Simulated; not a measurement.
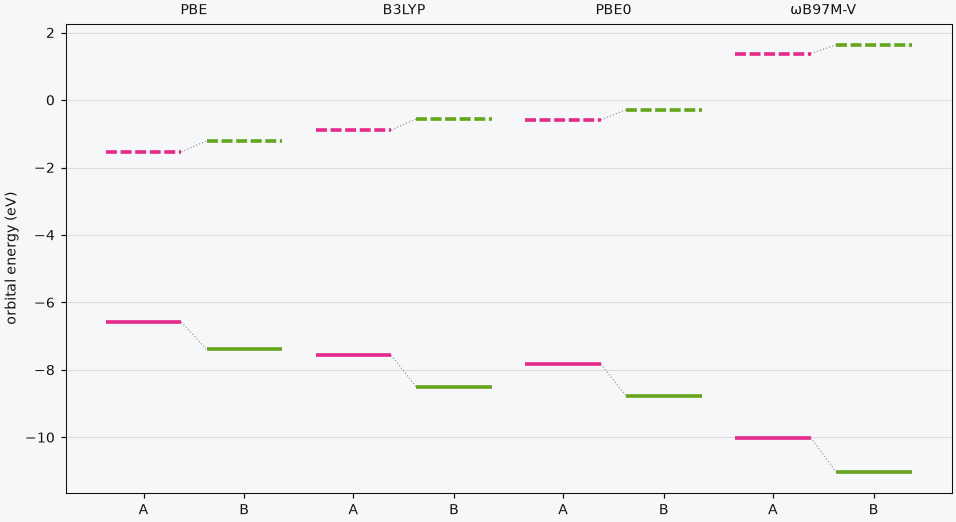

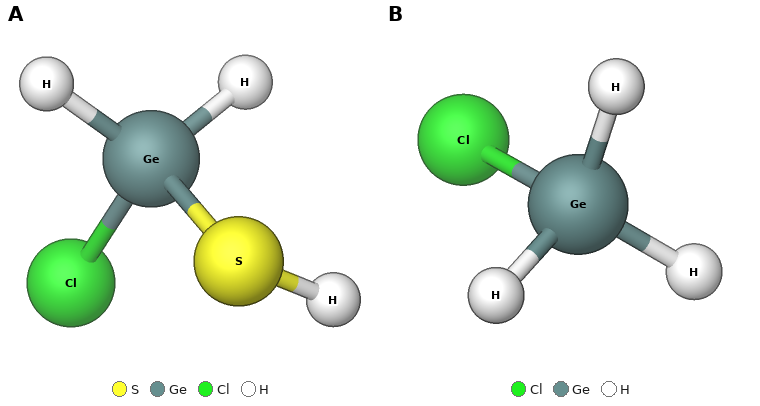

One change: A, GeH₃SCl (SMILES [SH][GeH2][Cl]), becomes B, GeH₃Cl (SMILES [Cl][GeH3]). SH on Ge is replaced by H. HOMO (solid) and LUMO (dashed) computed in def2-TZVPP at PBE0-D4/def2-TZVP geometries, both minima by their frequencies, gas phase. Empty levels above zero depend strongly on the basis.

> What does the change do to HOMO and LUMO?

PBE: the HOMO falls by 0.81 eV, the LUMO rises by 0.33 eV, and the separation goes from 5.04 to 6.18 eV. B3LYP: the HOMO falls by 0.95 eV, the LUMO rises by 0.33 eV, and the separation goes from 6.68 to 7.95 eV. PBE0: the HOMO falls by 0.95 eV, the LUMO rises by 0.30 eV, and the separation goes from 7.24 to 8.49 eV. ωB97M-V: the HOMO falls by 1.01 eV, the LUMO rises by 0.26 eV, and the separation goes from 11.39 to 12.66 eV.

> Do the functionals agree on the effect?

They agree on the direction for both levels; the HOMO shift lies between −1.01 and −0.81 eV and the LUMO shift between 0.26 and 0.33 eV, while the separations themselves differ by up to 6.5 eV between functionals.
